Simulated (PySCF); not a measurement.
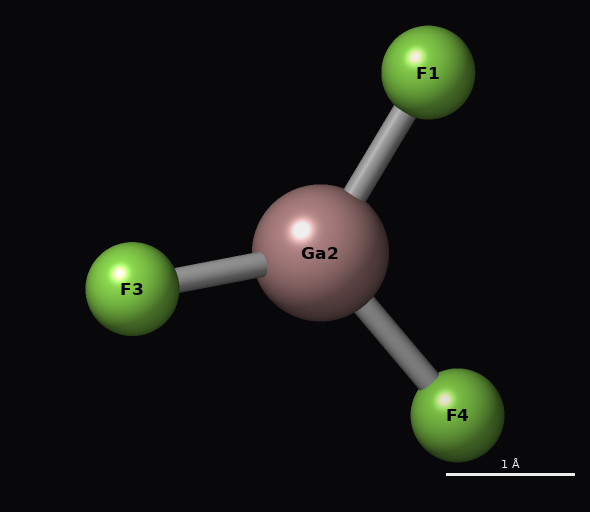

Geometry: a frame of a GFN2-xTB molecular-dynamics simulation, not a minimum.

Q: Which bond is the longest?

A: Ga2–F4, 1.713 Å.

Run time: the PBE0/pcSseg-1 NMR shielding run behind this (4 atoms in its input) took 14 s on one thread (processor not recorded).
